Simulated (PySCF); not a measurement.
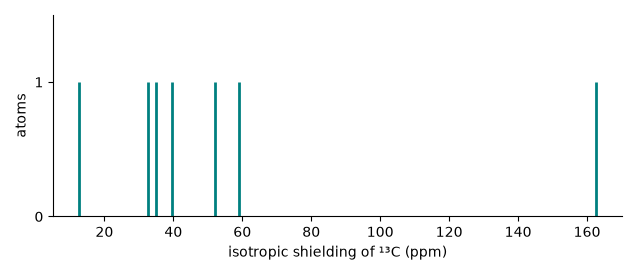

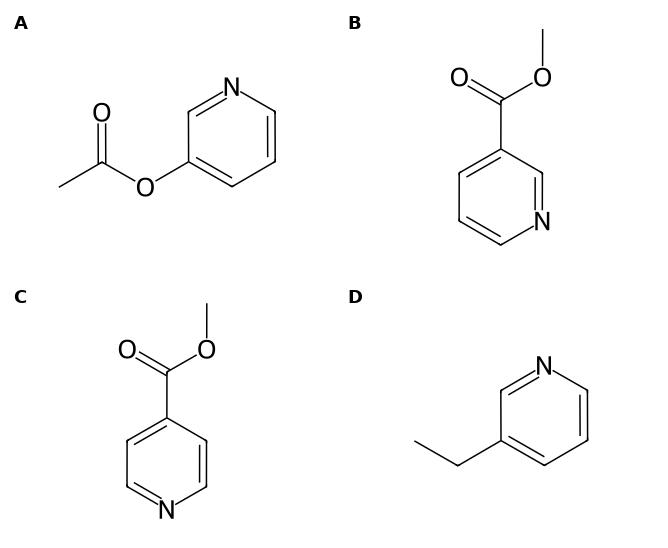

The sticks are computed shieldings of one of the molecules, for one fixed geometry (GFN2-xTB) with near-equal lines merged to their mean. Low shielding means a high chemical shift. Method: GIAO PBE0/pcSseg-1 NMR shielding, non-relativistic, gas phase (PySCF 2.14.0).

Which molecule gives this pattern?

Answer. A, `CC(=O)Oc1cccnc1`. Its 7 C atoms give lines at 12.6, 32.6, 34.9, 39.6, 52.1, 59.0, 162.6 ppm.

Timing: 4 timed runs behind this (PBE0/pcSseg-1 NMR shielding; inputs of 17 atoms) needed 32 to 36 s of wall time each, on one thread (processor not recorded).
